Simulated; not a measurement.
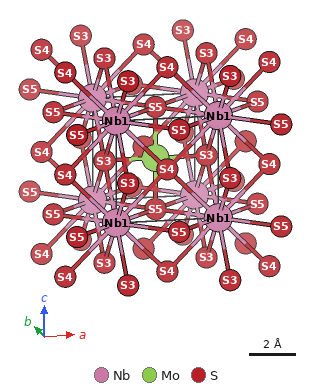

This is the input geometry for a relaxation of crystalline NbMoS₃ (a generated structure, set up in Pm-3m) (coarse preliminary run). Style: ball-and-stick. Shown: the cell of the calculation, slightly off an axis.

Computed with DFT PBE, scalar-relativistic, plane waves, PAW.

Input
```yaml
crystal:
  lattice:
    - [4.65004767, 0.0, 0.0]
    - [0.0, 4.65004767, 0.0]
    - [0.0, 0.0, 4.65004767]
  atoms:
    - { symbol: Nb, position: [0.0, 0.0, 0.0] }
    - { symbol: Mo, position: [0.5, 0.5, 0.5], spin: 1.0 }
    - { symbol: S, position: [0.0, 0.5, 0.5] }
    - { symbol: S, position: [0.5, 0.0, 0.5] }
    - { symbol: S, position: [0.5, 0.5, 0.0] }
basis:
  ecutwfc: 420
kpoints:
  mp_grid: { grid: [4, 4, 4] }
hamiltonian:
  xc: pbe
scf:
  occupations: { method: gaussian, width: 0.1 }
  lower_state_search: "off"
output:
  forces: true
  stress: true
  eigenvalues: true
  populations: true
magnetization:
  spin_polarized: true
relax:
  adjacent_minimum: "off"
  f_tol: 0.04
  max_steps: 70
  cell: { stress_tol: 0.4 }
```

Launched with:
```bash
dft run input.yaml --threads 1 --pin off --max-ram 2560MiB --backend cpu --events-out ev --progress --plain --runs-dir out
```

### What does the optimiser find from here?

The atoms keep their places relative to the cell (all moves are under 0.005 Å). Cell: a = b = c 4.650 → 4.612 Å (−0.8 %). Volume −2.4 %. Among the contacts that change: Nb1–S3 3.288 → 3.261 Å, Mo2–S3 2.325 → 2.306 Å. The space group stays Pm-3m (No. 221). Over 1 accepted move (2 points after the start) the energy falls by 19.0 meV per cell of the calculation. All forces vanish by symmetry, so only the cell relaxes. Pressure: −2.39 GPa at the start and −0.04 GPa at the end. The SCF was repeated once at an unchanged geometry on a basis and grid sized afresh for the cell, which shifted the energy by 0.2 meV per cell of the calculation at most. The program noted that the starting moments weren't kept. The run may lie on a higher electronic state than the lowest, so the end point isn't shown to be the ground-state structure. Cost: 29 s on 1 thread of Arm Neoverse V1, with other jobs on the host, peak memory 0.39 GiB.

The structure at the end:

```
Nb Mo S
1.0
     4.61202    0.00000    0.00000
     0.00000    4.61202    0.00000
     0.00000    0.00000    4.61202
Nb Mo S
1 1 3
Direct
  0.00000 0.00000 0.00000
  0.50000 0.50000 0.50000
  0.00000 0.50000 0.50000
  0.50000 0.00000 0.50000
  0.50000 0.50000 0.00000
```
